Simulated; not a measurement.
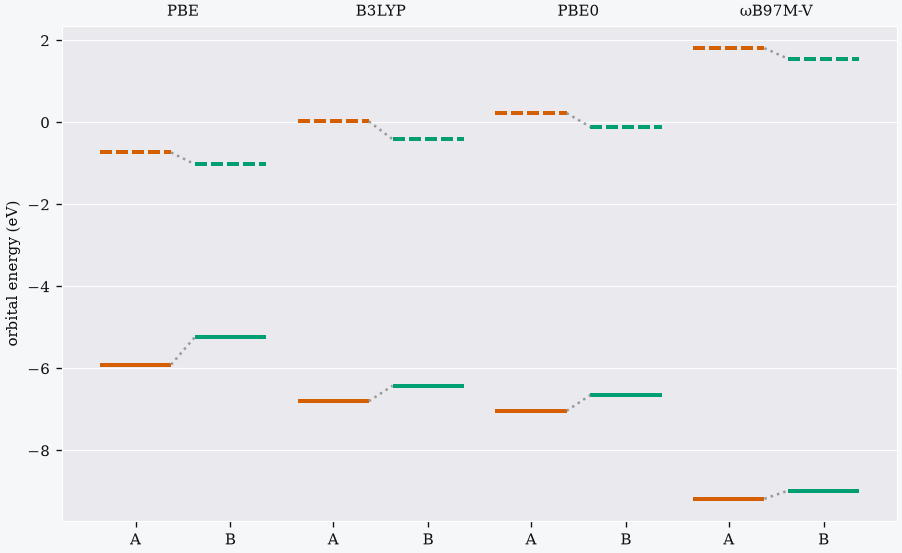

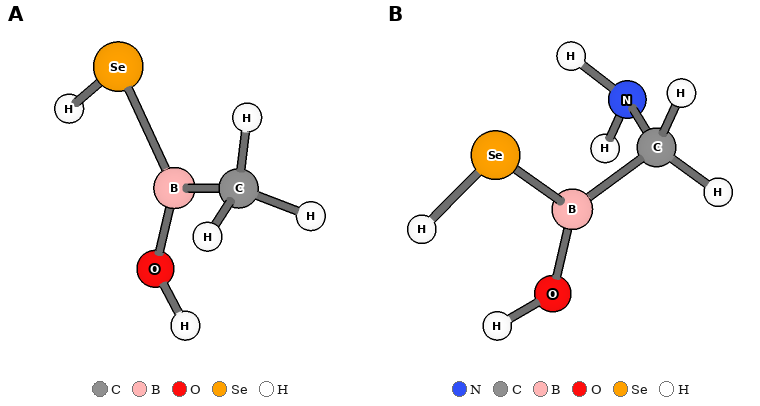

One change: A, CH₅BOSe (SMILES CB(O)[SeH]), becomes B, CH₆BNOSe (SMILES NCB(O)[SeH]). H on C is replaced by NH₂. HOMO (solid) and LUMO (dashed) computed in def2-TZVPP at PBE0-D4/def2-TZVP geometries, both minima by their frequencies, gas phase. Empty levels above zero depend strongly on the basis.

Q: What does the change do to HOMO and LUMO?

A: PBE: the HOMO rises by 0.67 eV, the LUMO falls by 0.29 eV, and the separation goes from 5.17 to 4.21 eV. B3LYP: the HOMO rises by 0.38 eV, the LUMO falls by 0.44 eV, and the separation goes from 6.82 to 6.01 eV. PBE0: the HOMO rises by 0.39 eV, the LUMO falls by 0.34 eV, and the separation goes from 7.26 to 6.54 eV. ωB97M-V: the HOMO rises by 0.20 eV, the LUMO falls by 0.26 eV, and the separation goes from 10.99 to 10.53 eV.

Q: Do the functionals agree on the effect?

A: They agree on the direction for both levels; the HOMO shift lies between 0.20 and 0.67 eV and the LUMO shift between −0.44 and −0.26 eV, while the separations themselves differ by up to 6.3 eV between functionals.

Caveats: one conformer of each flexible molecule.
